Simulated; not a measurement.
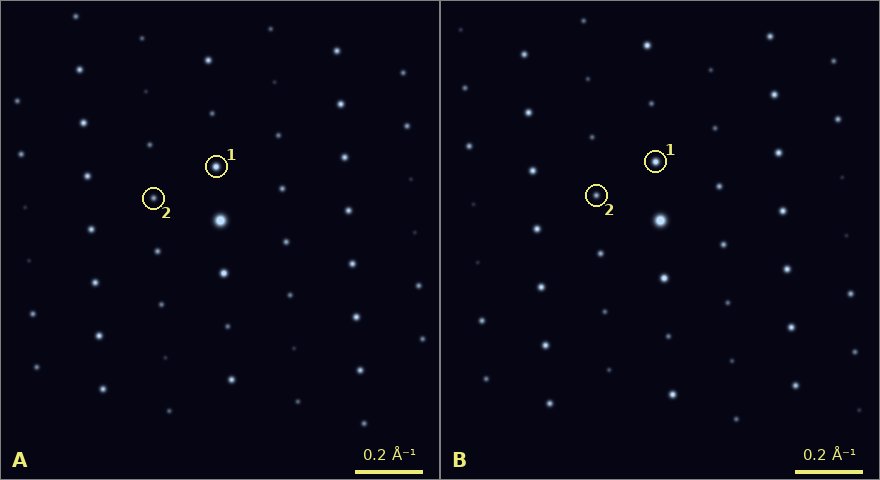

Kinematic electron diffraction patterns (120 kV, B = 0.5 Å², same scale) along [100] of the run's own cell, for the start and the end of one relaxation of Na2Pt3S4 with DFT, PAW plane waves, pbe. k mesh 4×4×4. The start is a generated model structure, and the relaxation ends in the nearest stationary point of its symmetry, not necessarily the ground state. Spot 1 is 0 -1 0 and spot 2 is 0 -1 -1 in both.

Start structure:

```
CELL_PARAMETERS angstrom
-2.98126 5.05741 0.00000
2.98126 0.00000 6.20513
2.98126 5.05741 0.00000
ATOMIC_POSITIONS crystal
Na 0.34300 0.68600 0.65700
Na 0.65700 0.31400 0.34300
Pt 0.00000 0.00000 0.00000
S 0.29000 0.24000 0.05000
S 0.95000 0.24000 0.71000
S 0.71000 0.76000 0.95000
S 0.05000 0.76000 0.29000
Pt 0.00000 0.00000 0.50000
Pt 0.50000 0.00000 0.00000
```

Question: Which pattern belongs to the start structure, and which to the relaxed one?

Answer: A is the start: its cell gives d(1) = 6.205 Å, d(2) = 4.746 Å and an angle of 67.5°. B is the relaxed structure, with d(1) = 5.677 Å (-8.5 %), d(2) = 4.858 Å (+2.4 %) and 64.7°.

Question: What did the relaxation do to the structure and the energy?

Answer: The volume changed by +5.0 % to 21.83 Å³ an atom; with the mean shift removed, the atoms moved by up to 0.18 Å relative to the cell; the space group stayed Fmmm (No. 69); the free energy fell by 150 meV an atom. Relaxed cell: a = 6.437 Å, b = 6.446 Å, c = 6.437 Å, α = 77.03°, β = 56.61°, γ = 102.97°.

Time and hardware: the run behind this (9 atoms in its input) took 2 min (wall time) on 2 threads of Arm Neoverse V1, with a peak memory of 0.58 GiB. Command: `dft run input.yaml --threads 2 --pin off --max-ram 2560MiB --backend cpu --events-out ev --progress --plain --runs-dir out`. The host was shared, so the time is rough. The program was a development build.
